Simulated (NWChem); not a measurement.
Run report: ZnH$_{2}$, excited-state calculation

The run: excited-state calculation of ZnH$_{2}$. Method and program: EOM-CCSD/LANL2DZ, RHF, core potentials LANL2DZ (NWChem 7.3.0).

The geometry comes from this level: GFN2-xTB.

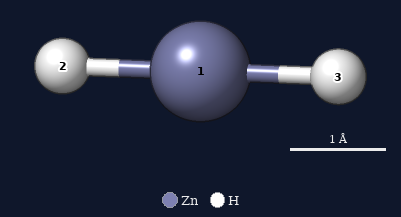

**Figure 1.** The structure as given in the input (ball-and-stick view, seen at an oblique angle; atoms are numbered from 1 in the order of the input). Sticks mark near contacts.

The input:
```
start m1
memory stack 880 mb heap 220 mb global 1100 mb

geometry units angstrom noautosym nocenter noautoz
 Zn     0.000210     0.000120    -0.000080
 H     -0.018120    -0.022340     1.498900
 H      0.017920     0.022220    -1.498820
end

basis spherical bse
 * library LANL2DZ
end

ecp bse
 Zn library LANL2DZ
end

scf
 thresh 1e-07
 maxiter 60
 direct
 noprint "final vectors analysis"
end

tce
 scf
 ccsd
 maxiter 100
 nroots 2
end

task tce energy
```

Machine: 1 thread of Intel Xeon (Sapphire Rapids), 64 GiB of memory available, shared host.

Launched with:
```bash
nwchem m1.nw > m1.out
```

What the program printed:
```
Northwest Computational Chemistry Package (NWChem) 7.3.0
             --------------------------------------------------------

           Job information
           ---------------

    nwchem branch   = 7.3.0
    use scalapack   = T
    input           = m1.nw
    prefix          = m1.
    data base       = ./m1.db
    status          = startup
    nproc           =        1

           Memory information
           ------------------

    heap     =     28835834 doubles =      220.0 Mbytes
    stack    =    115343359 doubles =      880.0 Mbytes
    global   =    144179200 doubles =     1100.0 Mbytes (distinct from heap & stack)
    total    =    288358393 doubles =     2200.0 Mbytes
    verify   = yes
    hardfail = no

           Directory information
           ---------------------

  0 permanent = .
  0 scratch   = .

                                NWChem Input Module
                                -------------------

 Scaling coordinates for geometry "geometry" by  1.889725989
 (inverse scale =  0.529177249)

                             Geometry "geometry" -> ""
                             -------------------------

 Output coordinates in angstroms (scale by  1.889725989 to convert to a.u.)

  No.       Tag          Charge          X              Y              Z
 ---- ---------------- ---------- -------------- -------------- --------------
    1 Zn                  30.0000     0.00021000     0.00012000    -0.00008000
    2 H                    1.0000    -0.01812000    -0.02234000     1.49890000
    3 H                    1.0000     0.01792000     0.02222000    -1.49882000

      Atomic Mass
      -----------

      Zn                63.929100
      H                  1.007825

 Effective nuclear repulsion energy (a.u.)      21.3558129261

            Nuclear Dipole moment (a.u.)
            ----------------------------
        X                 Y               Z
 ---------------- ---------------- ----------------
     0.0115273285     0.0065762464    -0.0043841643

            XYZ format geometry
            -------------------
     3
 geometry
 Zn                    0.00021000     0.00012000    -0.00008000
 H                    -0.01812000    -0.02234000     1.49890000
 H                     0.01792000     0.02222000    -1.49882000

 ==============================================================================
                                internuclear distances
 ------------------------------------------------------------------------------
       center one      |      center two      | atomic units |  angstroms
 ------------------------------------------------------------------------------
    2 H                |   1 Zn               |     2.83319  |     1.49926
    3 H                |   1 Zn               |     2.83271  |     1.49901
 ------------------------------------------------------------------------------
                         number of included internuclear distances:          2
 ==============================================================================

 ==============================================================================
                                 internuclear angles
 ------------------------------------------------------------------------------
        center 1       |       center 2       |       center 3       |  degrees
 ------------------------------------------------------------------------------
    2 H                |   1 Zn               |   3 H                |   179.97
 ------------------------------------------------------------------------------
                            number of included internuclear angles:          1
 ==============================================================================

 Summary of "ao basis" -> "" (spherical)
 ------------------------------------------------------------------------------
       Tag                 Description            Shells   Functions and Types
 ---------------- ------------------------------  ------  ---------------------
 *                          LANL2DZ                   on all atoms

                 ECP       "ecp basis" -> "" (cartesian)
                -----
  [basis functions not shown]

                      Basis "ao basis" -> "ao basis" (spherical)
                      -----
  [basis functions not shown]

 Summary of "ao basis" -> "ao basis" (spherical)
 ------------------------------------------------------------------------------
       Tag                 Description            Shells   Functions and Types
 ---------------- ------------------------------  ------  ---------------------
 Zn                         LANL2DZ                  6       18   2s2p2d
 H                          LANL2DZ                  2        2   2s

                                 NWChem SCF Module
                                 -----------------

  ao basis        = "ao basis"
  functions       =    22
  atoms           =     3
  closed shells   =     7
  open shells     =     0
  charge          =   0.00
  wavefunction    = RHF
  input vectors   = atomic
  output vectors  = ./m1.movecs
  use symmetry    = F
  symmetry adapt  = F

 Summary of "ao basis" -> "ao basis" (spherical)
 ------------------------------------------------------------------------------
       Tag                 Description            Shells   Functions and Types
 ---------------- ------------------------------  ------  ---------------------
 Zn                         LANL2DZ                  6       18   2s2p2d
 H                          LANL2DZ                  2        2   2s

 Forming initial guess at       0.0s

      Superposition of Atomic Density Guess
      -------------------------------------

 Sum of atomic energies:         -26.80605391

      Non-variational initial energy
      ------------------------------

 Total energy =     -64.385893
 1-e energy   =    -136.758744
 2-e energy   =      63.724629
 HOMO         =      -0.307204
 LUMO         =       0.041524

 Starting SCF solution at       0.1s

 ----------------------------------------------
         Quadratically convergent ROHF

 Convergence threshold     :          1.000E-07
 Maximum no. of iterations :           60
 Final Fock-matrix accuracy:          1.000E-09
 ----------------------------------------------

              iter       energy          gnorm     gmax       time
             ----- ------------------- --------- --------- --------
                 1      -64.6133369984  2.88D-01  1.47D-01      0.1
                 2      -64.6222161449  1.41D-01  5.91D-02      0.1
                 3      -64.6234063211  1.77D-03  8.31D-04      0.2
                 4      -64.6234066215  1.85D-06  8.52D-07      0.3
                 5      -64.6234066216  1.99D-09  1.01D-09      0.4

       Final RHF  results
       ------------------

         Total SCF energy =    -64.623406621550
      One-electron energy =   -136.679691747441
      Two-electron energy =     63.408063360224
 Nuclear repulsion energy =      8.648221765667

        Time for solution =      0.4s

             Final eigenvalues
             -----------------

              1
    1   -0.8214
    2   -0.8127
    3   -0.8127
    4   -0.8109
    5   -0.8109
    6   -0.4682
    7   -0.3949
    8    0.0462
    9    0.0462
   10    0.1290
   11    0.1678
   12    0.2301
   13    0.2301
   14    0.4841
   15    1.1556
   16    1.3378
   17    1.6643

 center of mass
 --------------
 x =   0.00037894 y =   0.00021637 z =  -0.00014425

 moments of inertia (a.u.)
 ------------------
          16.174501056359          -0.002890289057           0.194414758725
          -0.002890289057          16.173265759905           0.240375014260
           0.194414758725           0.240375014260           0.005911322753

  Mulliken analysis of the total density
  --------------------------------------

    Atom       Charge   Shell Charges
 -----------   ------   -------------------------------------------------------
    1 Zn  12    11.71   0.54  0.43  0.69  0.09  7.86  2.10
    2 H    1     1.15   0.47  0.68
    3 H    1     1.15   0.47  0.68

       Multipole analysis of the density wrt the origin
       ------------------------------------------------

     L   x y z        total         open         nuclear
     -   - - -        -----         ----         -------
     0   0 0 0     -0.000000      0.000000     14.000000

     1   1 0 0      0.000445      0.000000      0.004384
     1   0 1 0      0.000258      0.000000      0.002494
     1   0 0 1     -0.000173      0.000000     -0.001663

     2   2 0 0     -9.232756      0.000000      0.002321
     2   1 1 0     -0.001144      0.000000      0.002869
     2   1 0 1      0.076967      0.000000     -0.192906
     2   0 2 0     -9.233245      0.000000      0.003546
     2   0 1 1      0.095163      0.000000     -0.238509
     2   0 0 2    -15.633791      0.000000     16.045373

                   NWChem Extensible Many-Electron Theory Module
                   ---------------------------------------------

              ======================================================
                   This portion of the program was automatically
                  generated by a Tensor Contraction Engine (TCE).
                  The development of this portion of the program
                 and TCE was supported by US Department of Energy,
                Office of Science, Office of Basic Energy Science.
                      TCE is a product of Battelle and PNNL.
              ======================================================

            General Information
            -------------------
      Number of processors :     1
         Wavefunction type : Restricted Hartree-Fock
          No. of electrons :    14
           Alpha electrons :     7
            Beta electrons :     7
           No. of orbitals :    44
            Alpha orbitals :    22
             Beta orbitals :    22
        Alpha frozen cores :     0
         Beta frozen cores :     0
     Alpha frozen virtuals :     0
      Beta frozen virtuals :     0
         Spin multiplicity : singlet
    Number of AO functions :    22
       Number of AO shells :    10
        Use of symmetry is : off
      Symmetry adaption is : off
         Schwarz screening : 0.10D-09

          Correlation Information
          -----------------------
          Calculation type : Coupled-cluster singles & doubles
   Perturbative correction : none
            Max iterations :      100
        Residual threshold : 0.10D-06
     T(0) DIIS level shift : 0.00D+00
     L(0) DIIS level shift : 0.00D+00
     T(1) DIIS level shift : 0.00D+00
     L(1) DIIS level shift : 0.00D+00
     T(R) DIIS level shift : 0.00D+00
     T(I) DIIS level shift : 0.00D+00
   CC-T/L Amplitude update :  5-th order DIIS
               Target root :     1
           Target symmetry : none
      Symmetry restriction : off
   Dipole & oscillator str : off
                I/O scheme : Global Array Library
        L-threshold :  0.10D-06
        EOM-threshold :  0.10D-06
 no EOMCCSD initial starts read in
 TCE RESTART OPTIONS
 READ_INT:   F
 WRITE_INT:  F
 READ_TA:    F
 WRITE_TA:   F
 READ_XA:    F
 WRITE_XA:   F
 READ_IN3:   F
 WRITE_IN3:  F
 SLICE:      F
 D4D5:       F
 quantumc:   F
 qrotation:  F
 pwtce:      F
 qducc:      F
 nacto:                         0
 nrotv:                         0
 nrot:                          0

            Memory Information
            ------------------
          Available GA space size is     144178716 doubles
          Available MA space size is     144173300 doubles

 Maximum block size        32 doubles

 tile_dim =     15

 Block   Spin    Irrep     Size     Offset   Alpha
 -------------------------------------------------
   1    alpha     a      7 doubles       0       1
   2    beta      a      7 doubles       7       1
   3    alpha     a     15 doubles      14       3
   4    beta      a     15 doubles      29       3

 Global array virtual files algorithm will be used

 Parallel file system coherency ......... OK

 Fock matrix recomputed
 1-e file size   =              484
 1-e file name   = ./m1.f1

 tce_ao2e: fast2e=1
 half-transformed integrals in memory

 2-e (intermediate) file size =          601128
 2-e (intermediate) file name = ./m1.v2i

 tce_mo2e: fast2e=1
 2-e integrals stored in memory

 2-e file size   =           377897
 2-e file name   = ./m1.v2
 T1-number-of-tasks                    1

 t1 file size   =              105
 t1 file name   = ./m1.t1
 t1 file handle =       -999
 T2-number-of-boxes                    2

 t2 file size   =            22050
 t2 file name   = ./m1.t2
 t2 file handle =       -996
CCSD iterations
 ---------------------------------------------------------
 Iter          Residuum       Correlation     Cpu    Wall
 ---------------------------------------------------------
NEW TASK SCHEDULING
CCSD_T1_NTS --- OK
CCSD_T2_NTS --- OK
    1   0.1469051664808  -0.1955860732627     0.0     0.0
    2   0.0336280138049  -0.1785651643130     0.0     0.0
    3   0.0118323968588  -0.1858485334387     0.0     0.0
    4   0.0056115892111  -0.1853282253389     0.0     0.0
    5   0.0025673636951  -0.1862610833063     0.0     0.0
 MICROCYCLE DIIS UPDATE:                    5                    5
    6   0.0010294779245  -0.1864640375808     0.0     0.0
    7   0.0005528504818  -0.1864560030246     0.0     0.0
    8   0.0002891150999  -0.1864474068760     0.0     0.0
    9   0.0001690858214  -0.1864549853596     0.0     0.0
   10   0.0000953827221  -0.1864587854023     0.0     0.0
 MICROCYCLE DIIS UPDATE:                   10                    5
   11   0.0000144581137  -0.1864652574111     0.0     0.0
   12   0.0000056005883  -0.1864645127645     0.0     0.0
   13   0.0000022727669  -0.1864652427708     0.0     0.0
   14   0.0000011876316  -0.1864652680008     0.0     0.0
   15   0.0000005470402  -0.1864653861851     0.0     0.0
 MICROCYCLE DIIS UPDATE:                   15                    5
   16   0.0000001526795  -0.1864654305947     0.0     0.0
   17   0.0000000761287  -0.1864654359709     0.0     0.0
 -----------------------------------------------------------------
 Iterations converged
 CCSD correlation energy / hartree =        -0.186465435970864
 CCSD total energy / hartree       =       -64.809872057521034

 Singles contributions

 Doubles contributions

 Ground-state symmetry is a

 =========================================
 =========================================
 Dim. of EOMCC iter. space      500

 x1 file size   =              105

 x2 file size   =            22050

 EOMCCSD SOLVER TYPE  1
  maxdiff =   0.44206769279443853

 No. of initial right vectors    2

 EOM-CCSD right-hand side iterations
 --------------------------------------------------------------
      Residuum       Omega / hartree  Omega / eV    Cpu    Wall
 --------------------------------------------------------------

 Iteration   1 using    2 trial vectors
   0.2922261748022   0.2813590646064    7.65617
   0.2922261636842   0.2813590722661    7.65617     0.0     0.0

 Iteration   2 using    4 trial vectors
   0.1032806840876   0.2257121926467    6.14194
   0.1032806794927   0.2257122022810    6.14194     0.0     0.0

 Iteration   3 using    6 trial vectors
   0.0501131526068   0.2177200240796    5.92447
   0.0501131640165   0.2177200335958    5.92447     0.0     0.0

 Iteration   4 using    8 trial vectors
   0.0267803707180   0.2145326645168    5.83773
   0.0267803884911   0.2145326738489    5.83773     0.0     0.0

 Iteration   5 using   10 trial vectors
   0.0092603774207   0.2138077256856    5.81801
   0.0092603947153   0.2138077345585    5.81801     0.0     0.0

 Iteration   6 using   12 trial vectors
   0.0031156772238   0.2137054667616    5.81522
   0.0031156808110   0.2137054755479    5.81522     0.0     0.0

 Iteration   7 using   14 trial vectors
   0.0008975562356   0.2136633078621    5.81408
   0.0008975579636   0.2136633166092    5.81408     0.0     0.0

 Iteration   8 using   16 trial vectors
   0.0003685904833   0.2136549023327    5.81385
   0.0003685909196   0.2136549110626    5.81385     0.0     0.0

 Iteration   9 using   18 trial vectors
   0.0001083999742   0.2136535868805    5.81381
   0.0001083998564   0.2136535956025    5.81381     0.0     0.0

 Iteration  10 using   20 trial vectors
   0.0000425374376   0.2136531569723    5.81380
   0.0000425370065   0.2136531656946    5.81380     0.0     0.0

 Iteration  11 using   22 trial vectors
   0.0000133432117   0.2136532255162    5.81380
   0.0000133427685   0.2136532342299    5.81380     0.0     0.0

 Iteration  12 using   24 trial vectors
   0.0000056015998   0.2136532462416    5.81380
   0.0000056008084   0.2136532549536    5.81380     0.0     0.0

 Iteration  13 using   26 trial vectors
   0.0000022588388   0.2136532638135    5.81380
   0.0000022583461   0.2136532725207    5.81380     0.0     0.0

 Iteration  14 using   28 trial vectors
   0.0000008608369   0.2136532688013    5.81380
   0.0000008608715   0.2136532775091    5.81380     0.0     0.0

 Iteration  15 using   30 trial vectors
   0.0000002615568   0.2136532713070    5.81380
   0.0000002616511   0.2136532800131    5.81380     0.0     0.0

 Iteration  16 using   32 trial vectors
   0.0000001374560   0.2136532707464    5.81380
   0.0000001376994   0.2136532794596    5.81380     0.0     0.0

 Iteration  17 using   34 trial vectors
   0.0000001135080   0.2136532703970    5.81380
   0.0000001139028   0.2136532791077    5.81380     0.0     0.0

 Iteration  18 using   36 trial vectors
   0.0000000535440   0.2136532708917    5.81380
   0.0000000543030   0.2136532795980    5.81380     0.0     0.0
 --------------------------------------------------------------
 Iterations converged
 ------------------

 Excitation energy / hartree =        0.213653270891674
                   / eV      =        5.813803782293950
 largest EOMCCSD amplitudes: R1 and R2

 Singles contributions
     8a   (alpha) ---     7a   (alpha)       -0.8768471995
    13a   (alpha) ---     7a   (alpha)       -0.2884991826

 Doubles contributions
     8a   (alpha)    11a   (beta ) ---     6a   (alpha)     7a   (beta )        0.1518132462
     8a   (alpha)    11a   (beta ) ---     7a   (alpha)     6a   (beta )        0.1012933640
    11a   (alpha)     8a   (beta ) ---     6a   (alpha)     7a   (beta )        0.1012933640
    11a   (alpha)     8a   (beta ) ---     7a   (alpha)     6a   (beta )        0.1518132462
 ------------------

 Excitation energy / hartree =        0.213653279598023
                   / eV      =        5.813804019205864
 largest EOMCCSD amplitudes: R1 and R2

 Singles contributions
     9a   (alpha) ---     7a   (alpha)        0.8768471946
    12a   (alpha) ---     7a   (alpha)        0.2884992477

 Doubles contributions
     9a   (alpha)    11a   (beta ) ---     6a   (alpha)     7a   (beta )       -0.1518132398
     9a   (alpha)    11a   (beta ) ---     7a   (alpha)     6a   (beta )       -0.1012933513
    11a   (alpha)     9a   (beta ) ---     6a   (alpha)     7a   (beta )       -0.1012933513
    11a   (alpha)     9a   (beta ) ---     7a   (alpha)     6a   (beta )       -0.1518132398

 Task  times  cpu:        1.3s     wall:        1.3s
 Total times  cpu:        1.4s     wall:        1.4s
```

Summary:

| quantity | value |
| --- | --- |
| outcome | converged |
| total energy | −64.809872 hartree |
| SCF energy | −64.623407 hartree |
| CCSD energy | −64.809872 hartree |
| correlation energy | −0.186465 hartree |
| basis functions | 22 |
| wall time | 1.9 s |
| peak memory | 0.12 GiB |

The record of the run, not the program, notes: roots carry no spin label and some may be missed.
